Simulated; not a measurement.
**AlN (charge +1): composite energy at a relaxed geometry from a Python script**

Wanted for AlN (charge +1): a composite energy at a relaxed geometry.

Program: an electronic-structure code through its Python package. The levels of theory stand in the script. These are calculated values, not measurements.

### 1 The system

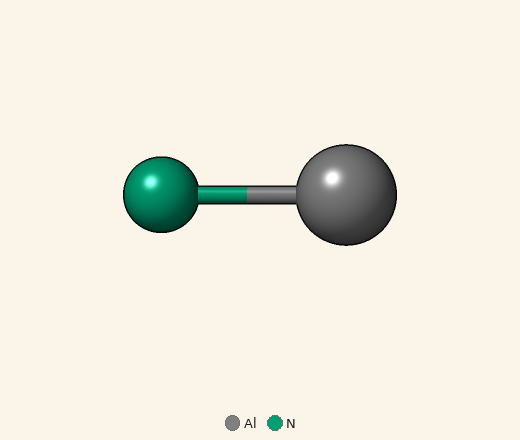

The structure that the script starts from, seen from a chosen angle (aluminium grey, nitrogen teal).

The script holds or builds the structure itself.

### 2 The script

The input, composite_aln.py:

```python
'''Relax AlN(+) cheaply, then refine its energy.'''

import itertools
import logging
import sys

import dft as az
from ase.data import atomic_numbers, covalent_radii
import numpy as np

logging.basicConfig(stream=sys.stdout, format='[%(levelname)s] %(message)s')
log = logging.getLogger('calc')
log.setLevel(logging.INFO)

geometry = (
    az.Crystal.molecule()
    .atom('Al', (0.0, 0.0, 0.0))
    .atom('N', (0.0, 0.0, 1.95))
)

setup = (
    geometry.calculation()
    .basis(gaussian='def2-SVP')
    .functional('B3LYP')
    .charge(1)  # electrons removed from the neutral system
    .spin('collinear', total=3)
)
symbols = [site.symbol for site in geometry.cartesian_sites]
start = np.array([site.position_ang for site in geometry.cartesian_sites], dtype=float)
data = setup.relax(force_tolerance=0.01).run().report
end = np.array(data['positions_ang'])
# pairs closer than 1.2 times the sum of covalent radii, before or after
radius = [covalent_radii[atomic_numbers[s]] for s in symbols]
span = lambda where, i, j: np.linalg.norm(where[i] - where[j])
bonded = [(i, j) for i, j in itertools.combinations(range(len(symbols)), 2) if min(span(start, i, j), span(end, i, j)) < 1.2 * (radius[i] + radius[j])]
log.info('pair        before    after (A)')
for i, j in bonded:
    print(f'{symbols[i]}{i}-{symbols[j]}{j}'.ljust(10), f'{span(start, i, j):8.4f} {span(end, i, j):8.4f}')

minimum = az.Crystal.molecule()
for symbol, place in zip(symbols, end):
    minimum = minimum.atom(symbol, place.tolist())
at_minimum = minimum.calculation().charge(1).spin('collinear', total=3)
# MP2 extrapolated to the basis limit, plus the small-basis difference CCSD(T) - MP2
level = lambda method, basis: at_minimum.basis(gaussian=basis).correlation(method).run().report
small, large, cluster = level('mp2', 'cc-pVDZ'), level('mp2', 'cc-pVTZ'), level('ccsd_t', 'cc-pVDZ')
corr = lambda each: (each['free_energy_ev'] - each['reference_energy_ev']) / 27.211386246
mp2_limit = (27 * corr(large) - 8 * corr(small)) / 19
pieces = {'HF / cc-pVTZ': large['reference_energy_ev'] / 27.211386246, 'MP2 correlation, DZ-TZ limit': mp2_limit, 'CCSD(T) - MP2 / cc-pVDZ': corr(cluster) - corr(small)}
for name, value in pieces.items():
    log.info(f'{name:32s} {value:14.6f} Ha')
log.info(f'{"sum":32s} {sum(pieces.values()):14.6f} Ha')
print('T1 diagnostic', round(cluster['correlation']['coupled_cluster']['t1_diagnostic'], 4))
```

### 3 The calls as engine input

The package turns the script's settings into the engine's input (first run):

```yaml
crystal:
  periodic: [false, false, false]
  atoms:
    - { symbol: Al, position_ang: [0.0, 0.0, 0.0] }
    - { symbol: "N", position_ang: [0.0, 0.0, 1.95] }
basis:
  gaussian:
    orbitals: def2-SVP
hamiltonian:
  xc: b3lyp
magnetization:
  spin_polarized: true
  initial_magnetization: 3.0
total_charge: 1.0
relax:
  f_tol: 0.01
```

### 4 The run

Command:

```console
$ python composite_aln.py
```

The log of the run:

```text
[INFO] pair        before    after (A)
Al0-N1       1.9500   2.0954
[INFO] HF / cc-pVTZ                        -296.059180 Ha
[INFO] MP2 correlation, DZ-TZ limit          -0.147866 Ha
[INFO] CCSD(T) - MP2 / cc-pVDZ               -0.033965 Ha
[INFO] sum                                 -296.241011 Ha
T1 diagnostic 0.029
```

Run time: 5.1 s. Hardware: 1 thread of Arm Neoverse V2, shared host; peak memory 0.18 GiB.

### 5 Path of the relaxation of run 0

Relaxation path:

| step | E - E(step 1) (eV) | largest force component (eV/Å) |
| --- | --- | --- |
| 1 | 0.0000 | 0.8181 |
| 2 | -0.0224 | 0.5569 |
| 3 | -0.0486 | 0.0857 |
| 4 | -0.0496 | 0.0116 |
| 5 | -0.0496 | 0.0002 |

Step 1 is the start.

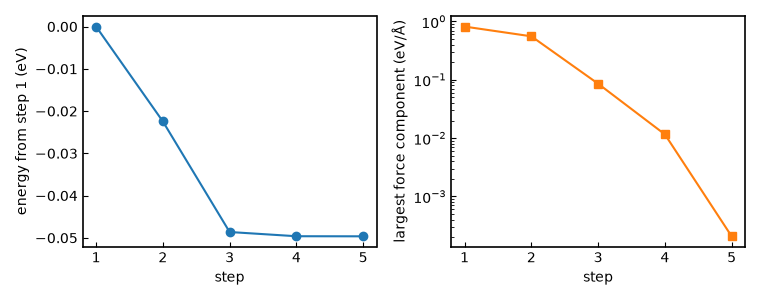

Energy and largest force along the relaxation.

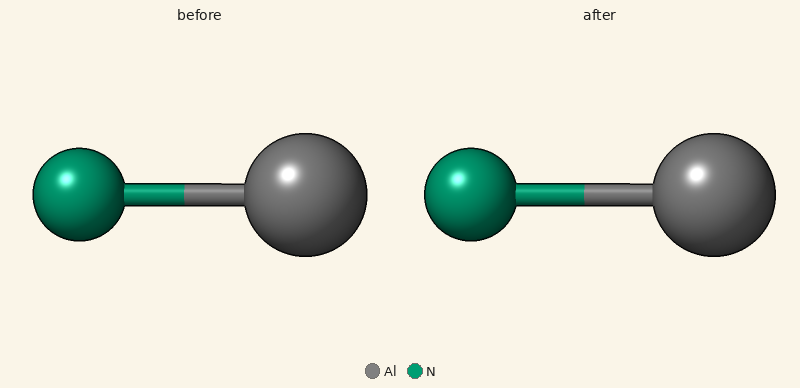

Before and after, at one scale.

Before: Bond lengths: Al1–N2 1.950 Å.

After: Bond lengths: Al1–N2 2.095 Å.

Run 0 is this relaxation; the runs after it count from 1.

### 6 Run by run

The 3 runs, in the order started:

```tsv
run	basis	method	energy (eV)	<S²>	iterations in all	CPU time (s)
1	cc-pVDZ	mp2	-8058.5492	3.81	51	0.19
2	cc-pVTZ	mp2	-8059.8617	3.81	60	0.51
3	cc-pVDZ	ccsd_t	-8059.4735	3.81	266	0.54
```

### 7 Results

| quantity | value |
| --- | --- |
| T1 diagnostic | 0.029 |
| runs compared | 3 |

In words: All 3 runs converged, in 51 to 266 cycles. A T1 diagnostic under about 0.02 supports a single-reference treatment; this one lies above (open shells tolerate somewhat more). Run 0: After 4 moves the largest shift is 0.073 Å. The sum leaves out core correlation, relativity, the Hartree-Fock basis error and zero-point energy; a DZ-TZ extrapolation is rough. The run takes the species as open-shell (spin multiplicity 4), which needn't be its ground state. b3lyp holds the VWN-RPA fit, as in Gaussian; the form of ORCA and Turbomole is b3lyp5. Inner cores stay frozen, so this is valence correlation. For Al to Cl the sets with a tight d function, cc-pV(X+d)Z, are usual. The spin state was assumed, and another may lie lower. An extrapolation from small basis sets is rough.
